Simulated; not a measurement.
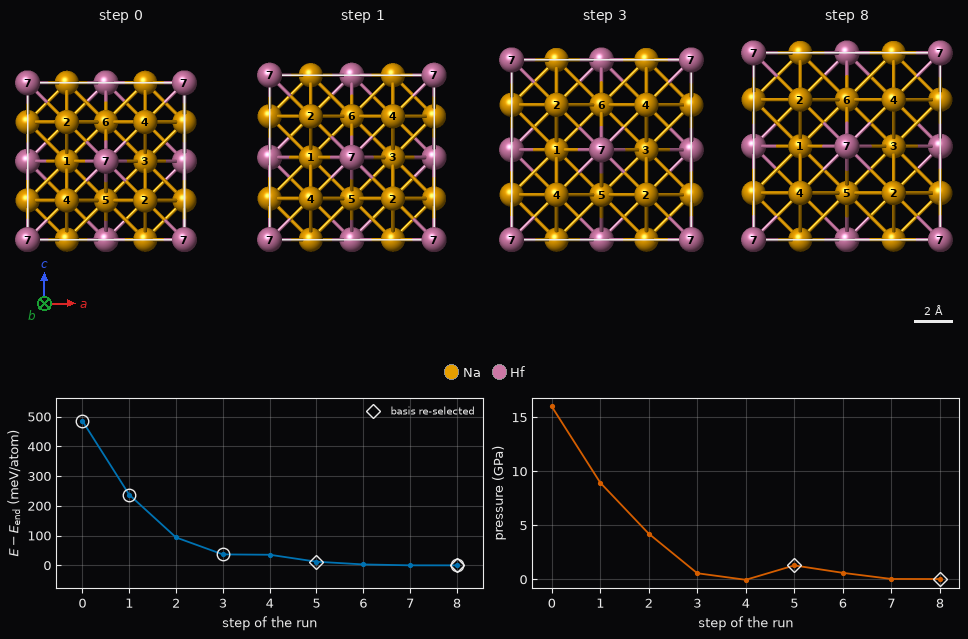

Frames of a relaxation of a crystal of Na$_{6}$Hf (a generated structure, set up in Fm-3m) (coarse preliminary run), marked on the history of the run. Style: ball-and-stick. Shown: the conventional cell (4 times the calculation's cell), along the b axis. Lengths and directions refer to the drawn axes.

Method: DFT PBE, scalar-relativistic, plane waves, PAW. Set-up: plane-wave cutoff 420 eV; k-point mesh 4 × 4 × 4; occupations gaussian; smearing width 0.1 eV; no spin polarisation; cell and atoms relaxed; force threshold 0.04 eV/Å; at most 70 steps.

Q: Describe the path.

A: No atom moves by more than 0.005 Å relative to the cell. The drawn cell changes as follows: a = b = c 8.419 → 10.025 Å (+19.1 %); the volume changes by +68.8 %. Among the contacts that change: Na1–Hf7 2.977 → 3.544 Å, Na1–Na2 2.977 → 3.544 Å. The space group stays Fm-3m (No. 225). The energy falls by 486 meV per atom in 6 accepted moves (8 points after the start). All forces vanish by symmetry, so only the cell relaxes. Pressure: 16.01 GPa at the start and 0.04 GPa at the end. The SCF was repeated twice at an unchanged geometry on a basis and grid sized afresh for the cell, which shifted the energy by 23.4 meV per atom at most. Energy changes below include the shifts from bases selected anew. From step 0 to 1: volume +15.3 %, energy −248 meV per atom. From step 1 to 3: volume +30.6 %, energy −201 meV per atom. From step 3 to 8: volume +12.1 %, energy −36.8 meV per atom.

Cost: the PBE cell relaxation behind this (7 atoms in its input) took 41 s of wall time on one thread of Arm Neoverse V1, with a peak memory of 0.48 GiB. Launch command: `dft run input.yaml --threads 1 --pin off --max-ram 2048MiB --backend cpu --events-out ev --progress --plain --runs-dir out`. The host was shared with other jobs. The program was a development build.
